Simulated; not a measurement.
**Nudged elastic band, with input and output: SbSi$_{62}$ (charge −2) (part 1 of 4)**

- system: SbSi$_{62}$ (defect cell, 63 atoms in the cell, total charge −2)
- method: DFT PBE, scalar-relativistic, plane waves, PAW, PAW set soft_1, spin-polarised

One setting was made poor on purpose. It belongs to a series of runs on one base structure; here: band between the two ends.

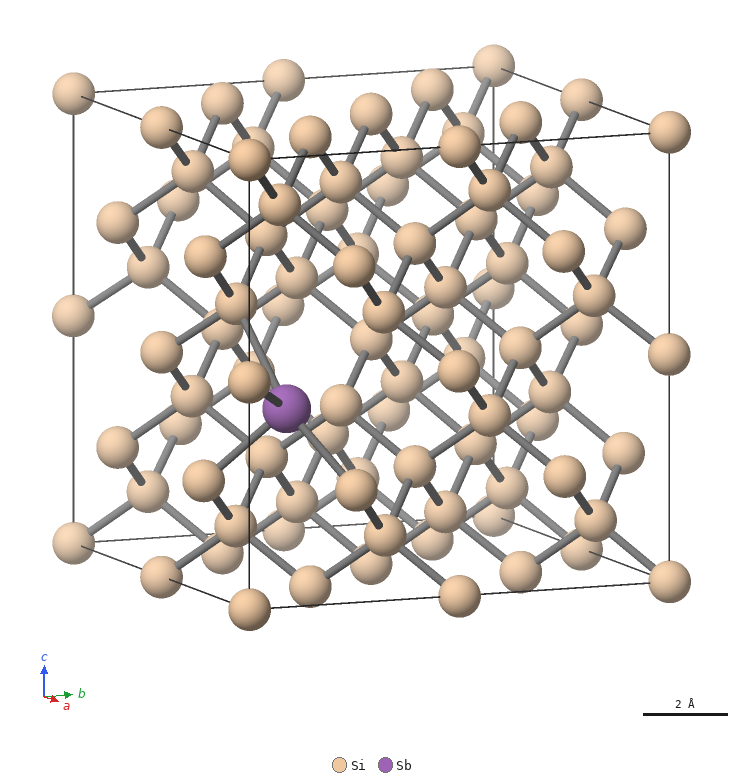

*The input geometry (ball-and-stick view of the cell of the calculation, seen slightly off an axis). An atom can appear more than once, as a periodic image.*

Input
```yaml
crystal:
  lattice:
    - [10.86, 0.0, 0.0]
    - [0.0, 10.86, 0.0]
    - [0.0, 0.0, 10.86]
  atoms:
    - { symbol: Si, position: [0.49916602, 0.00071998, -0.00178089] }
    - { symbol: Si, position: [0.62496731, 0.12463312, 0.12270882] }
    - { symbol: Si, position: [0.7506525, 0.24959041, -0.00107933] }
    - { symbol: Si, position: [0.87479154, 0.37599352, 0.12327835] }
    - { symbol: Si, position: [0.74414005, -0.00174548, 0.24847679] }
    - { symbol: Sb, position: [0.83661906, 0.15737192, 0.41275387] }
    - { symbol: Si, position: [-6.937e-05, 0.00075051, -0.00019896] }
    - { symbol: Si, position: [0.12442493, 0.12532016, 0.12527367] }
    - { symbol: Si, position: [0.2498525, 0.25006677, -0.00036878] }
    - { symbol: Si, position: [0.37577047, 0.37506376, 0.12419827] }
    - { symbol: Si, position: [0.5012828, 0.49871468, -0.00224697] }
    - { symbol: Si, position: [0.62623629, 0.62346151, 0.12348675] }
    - { symbol: Si, position: [0.75012316, 0.75097726, 7.439e-05] }
    - { symbol: Si, position: [0.87448743, 0.87708468, 0.12523338] }
    - { symbol: Si, position: [0.24984705, 0.00053493, 0.24978691] }
    - { symbol: Si, position: [0.37561468, 0.12492666, 0.37487085] }
    - { symbol: Si, position: [0.50222464, 0.25003207, 0.25074745] }
    - { symbol: Si, position: [0.62798469, 0.37416962, 0.37608743], spin: 0.12 }
    - { symbol: Si, position: [0.75046106, 0.49877505, 0.2505434] }
    - { symbol: Si, position: [0.87512046, 0.62483616, 0.3745995] }
    - { symbol: Si, position: [0.50145464, 1.625e-05, 0.49876054] }
    - { symbol: Si, position: [0.6317182, 0.12333829, 0.6179678], spin: 0.12 }
    - { symbol: Si, position: [0.8742812, 0.37264518, 0.61999551], spin: 0.12 }
    - { symbol: Si, position: [0.75093264, -0.0002343, 0.74827097] }
    - { symbol: Si, position: [0.87482333, 0.12493874, 0.87408686] }
    - { symbol: Si, position: [-0.00024792, 0.50061191, -0.00150475] }
    - { symbol: Si, position: [0.12581178, 0.62479339, 0.12398037] }
    - { symbol: Si, position: [0.25045364, 0.74974617, -0.00069655] }
    - { symbol: Si, position: [0.37424013, 0.87561369, 0.12398757] }
    - { symbol: Si, position: [0.00038127, 0.25471906, 0.249709] }
    - { symbol: Si, position: [0.12649774, 0.37620217, 0.37518303] }
    - { symbol: Si, position: [0.25142984, 0.50002126, 0.24949123] }
    - { symbol: Si, position: [0.3733162, 0.62593799, 0.37582359] }
    - { symbol: Si, position: [0.49952892, 0.74791619, 0.24852117] }
    - { symbol: Si, position: [0.62398399, 0.87304028, 0.37458628] }
    - { symbol: Si, position: [0.00042805, -0.00047608, 0.50576701] }
    - { symbol: Si, position: [0.12719655, 0.1246682, 0.62493379] }
    - { symbol: Si, position: [0.25088453, 0.2495957, 0.49912159] }
    - { symbol: Si, position: [0.3771888, 0.37406819, 0.62277352] }
    - { symbol: Si, position: [0.50153659, 0.49930073, 0.49738883] }
    - { symbol: Si, position: [0.62665912, 0.6234437, 0.62304088] }
    - { symbol: Si, position: [0.75064392, 0.74955088, 0.49912872] }
    - { symbol: Si, position: [0.87535598, 0.87294691, 0.62560841] }
    - { symbol: Si, position: [0.25173109, 1.595e-05, 0.75031062] }
    - { symbol: Si, position: [0.37517489, 0.12707882, 0.87426233] }
    - { symbol: Si, position: [0.50473774, 0.24738289, 0.74510593] }
    - { symbol: Si, position: [0.6268263, 0.37410519, 0.87269983] }
    - { symbol: Si, position: [0.75238532, 0.49783936, 0.7469487] }
    - { symbol: Si, position: [0.87329144, 0.62518475, 0.87538492] }
    - { symbol: Si, position: [0.00032394, 0.75090481, 0.24950462] }
    - { symbol: Si, position: [0.1233765, 0.87811386, 0.37547796] }
    - { symbol: Si, position: [-0.00052449, 0.4991445, 0.49915864] }
    - { symbol: Si, position: [0.12619931, 0.62378145, 0.62357209] }
    - { symbol: Si, position: [0.24879109, 0.75161532, 0.4993321] }
    - { symbol: Si, position: [0.37514075, 0.87567487, 0.62391172] }
    - { symbol: Si, position: [-0.00064423, 0.24996152, 0.74771664] }
    - { symbol: Si, position: [0.1249143, 0.37557289, 0.87456702] }
    - { symbol: Si, position: [0.2516778, 0.49838815, 0.74840552] }
    - { symbol: Si, position: [0.37482328, 0.62475085, 0.8745831] }
    - { symbol: Si, position: [0.50127062, 0.74930884, 0.74865637] }
    - { symbol: Si, position: [0.62531551, 0.87616748, 0.87492219] }
    - { symbol: Si, position: [0.00125891, 0.7478706, 0.75043713] }
    - { symbol: Si, position: [0.12558963, 0.87570459, 0.87576927] }
magnetization:
  spin_polarized: true
total_charge: -2
basis:
  ecutwfc: 420.0
kpoints:
  mp_grid: { grid: [1, 1, 1] }
hamiltonian:
  xc: pbe
  pseudopotentials: { kind: paw, paw: { folder: soft_1 } }
scf:
  occupations: { method: gaussian, width: 0.02 }
  lower_state_search: "off"
  max_iter: 66
neb:
  images: 3
  f_tol: 0.4
  max_iterations: 32
  order_check: false
  final_atoms:
    - { symbol: Si, position: [0.49940253, 0.0006103, 0.00046153] }
    - { symbol: Si, position: [0.62506833, 0.12556582, 0.12628327] }
    - { symbol: Si, position: [0.74972524, 0.25027476, 0.00057189] }
    - { symbol: Si, position: [0.87443418, 0.37493167, 0.12628327] }
    - { symbol: Si, position: [0.7490006, 0.00451446, 0.25451446] }
    - { symbol: Sb, position: [0.78783501, 0.21216499, 0.46216499] }
    - { symbol: Si, position: [-0.00180912, 0.00180912, 0.00222456] }
    - { symbol: Si, position: [0.1216399, 0.12785598, 0.1283601] }
    - { symbol: Si, position: [0.2499275, 0.24880879, 7.25e-05] }
    - { symbol: Si, position: [0.37329894, 0.37549061, 0.12466128] }
    - { symbol: Si, position: [0.49961583, 0.50038417, -0.00059221] }
    - { symbol: Si, position: [0.62450939, 0.62670106, 0.12466128] }
    - { symbol: Si, position: [0.75119121, 0.7500725, 7.25e-05] }
    - { symbol: Si, position: [0.87214402, 0.8783601, 0.1283601] }
    - { symbol: Si, position: [0.24777544, 0.00180912, 0.25180912] }
    - { symbol: Si, position: [0.37411187, 0.12579481, 0.37579481] }
    - { symbol: Si, position: [0.49807231, 0.25012545, 0.24933499] }
    - { symbol: Si, position: [0.62478852, 0.37521148, 0.36936812] }
    - { symbol: Si, position: [0.74987455, 0.50192769, 0.24933499] }
    - { symbol: Si, position: [0.87420519, 0.62588813, 0.37579481] }
    - { symbol: Si, position: [0.49807231, -0.00066501, 0.50012545] }
    - { symbol: Si, position: [0.62478852, 0.11936812, 0.62521148] }
    - { symbol: Si, position: [0.88063188, 0.37521148, 0.62521148] }
    - { symbol: Si, position: [0.74987455, -0.00066501, 0.75192769] }
    - { symbol: Si, position: [0.87420519, 0.12579481, 0.87588813] }
    - { symbol: Si, position: [-0.0006103, 0.50059747, 0.00046153] }
    - { symbol: Si, position: [0.1234489, 0.62669722, 0.1265511] }
    - { symbol: Si, position: [0.24957592, 0.75042408, 0.00042408] }
    - { symbol: Si, position: [0.37330278, 0.8765511, 0.1265511] }
    - { symbol: Si, position: [-0.00451446, 0.2509994, 0.25451446] }
    - { symbol: Si, position: [0.12371673, 0.37493167, 0.37556582] }
    - { symbol: Si, position: [0.24953847, 0.50059747, 0.2506103] }
    - { symbol: Si, position: [0.37527628, 0.62472372, 0.37565607] }
    - { symbol: Si, position: [0.49940253, 0.75046153, 0.2506103] }
    - { symbol: Si, position: [0.62506833, 0.87628327, 0.37556582] }
    - { symbol: Si, position: [-0.00451446, 0.00451446, 0.5009994] }
    - { symbol: Si, position: [0.12371673, 0.12556582, 0.62493167] }
    - { symbol: Si, position: [0.24942811, 0.25027476, 0.50027476] }
    - { symbol: Si, position: [0.37554262, 0.37493584, 0.62493584] }
    - { symbol: Si, position: [0.50159449, 0.49840551, 0.49929965] }
    - { symbol: Si, position: [0.62506416, 0.62445738, 0.62493584] }
    - { symbol: Si, position: [0.74972524, 0.75057189, 0.50027476] }
    - { symbol: Si, position: [0.87443418, 0.87628327, 0.62493167] }
    - { symbol: Si, position: [0.24953847, 0.0006103, 0.75059747] }
    - { symbol: Si, position: [0.37527628, 0.12565607, 0.87472372] }
    - { symbol: Si, position: [0.50159449, 0.24929965, 0.74840551] }
    - { symbol: Si, position: [0.62506416, 0.37493584, 0.87445738] }
    - { symbol: Si, position: [0.75070035, 0.49840551, 0.74840551] }
    - { symbol: Si, position: [0.87434393, 0.62472372, 0.87472372] }
    - { symbol: Si, position: [-0.00180912, 0.75222456, 0.25180912] }
    - { symbol: Si, position: [0.1216399, 0.8783601, 0.37785598] }
    - { symbol: Si, position: [0.00066501, 0.50192769, 0.50012545] }
    - { symbol: Si, position: [0.12533872, 0.62670106, 0.62549061] }
    - { symbol: Si, position: [0.2499275, 0.7500725, 0.49880879] }
    - { symbol: Si, position: [0.37329894, 0.87466128, 0.62549061] }
    - { symbol: Si, position: [0.00066501, 0.25012545, 0.75192769] }
    - { symbol: Si, position: [0.12533872, 0.37549061, 0.87670106] }
    - { symbol: Si, position: [0.25059221, 0.50038417, 0.75038417] }
    - { symbol: Si, position: [0.37428146, 0.62571854, 0.87571854] }
    - { symbol: Si, position: [0.49961583, 0.74940779, 0.75038417] }
    - { symbol: Si, position: [0.62450939, 0.87466128, 0.87670106] }
    - { symbol: Si, position: [-0.0006103, 0.75046153, 0.75059747] }
    - { symbol: Si, position: [0.1234489, 0.8765511, 0.87669722] }
```

Run on 4 threads of Arm Neoverse V1, 24 GiB of memory available, shared host.

Command:
```bash
dft run input.yaml --threads 4 --pin off --max-ram 10240MiB --backend cpu --events-out ev --progress --plain --runs-dir out
```

Output
```
Warning: neb: disabling space-group detection — the band's intermediate images generally break the endpoint symmetry, so no spatial operation reduces the k-mesh or symmetrises the density, except that a semilocal band can use its path's symmetry ahead of convergence; time reversal is kept, so that k and −k are solved as one point where they differ and the mesh holds both, and exact exchange and, on two spinor components, a DFT+U term hold to it where the run has them: on two components no moment then forms, and a state that bears one, which a typed moment (crystal.atoms[].spin; refused beside efield: under a hybrid functional) reaches, can lie lower, under hf by electronvolts; crystal.symmetry.detect: false (a key that needs symmetry detection or time reversal refuses this as the deck is read) with time_reversal: false beside it drops time reversal too
Engine: dft, aarch64-unknown-linux-gnu
Pseudopotentials: kind: paw
Pseudopotential: Si, paw, valence charge 4, recommended cutoff 420 eV (normal), [file]
Pseudopotential: Sb, paw, valence charge 15, recommended cutoff 420 eV (normal), [file]
Functional definition: PBE
  parameter kappa = 0.804
  parameter beta = 0.06672455060314922
  exchange = pbe_x(kappa = kappa, mu = beta*pi^2/3)
  correlation = pbe_c(beta = beta)
parallel-image band execution: 3 concurrent image workers
NEB image 0
Crystal: 63 atoms, lattice volume = 1280.824 Å³
Basis set: ecut = 420 eV, 25173 PW (Γ), exchange–correlation on 150×150×150 points (8 copies of the dense FFT grid, shifted against one another)
Bands: 196, of which v1, the nominal top of the filled ones, is band 133 counted from 1 (132 counted from 0)
Symmetry: 1 space group operations
k-points: 1
Non-local potential: Si, projectors of the file, l = 0: 2, l = 1: 2, l = 2: 1
Non-local potential: Sb, projectors of the file, l = 0: 2, l = 1: 2, l = 2: 2, l = 3: 1
PAW form: soft (Blöchl's): semilocal exchange-correlation on the pseudo side does not see the compensation charge
PAW one-centre angular grid: Si, 110 points (default); XC on 64 Gauss nodes
PAW one-centre angular grid: Sb, 590 points (default); XC on 64 Gauss nodes
Initial density: superposition of atomic densities (chi_scale 0.1, normalization cell)
Starting moments: Σ|m| = 0.36 μB on 3 of 63 sites
Initial wavefunctions: pseudopotential atomic-orbital guess
Functional: x = pbe(κ = 0.804, μ = 0.2195149727645171), c = pbe(β = 0.06672455060314922)
```

Run time: the PBE path search behind this (63 atoms in its input) needed 2.3 min of wall time on 4 threads of Arm Neoverse V1. The machine was shared, and the program was a development build.
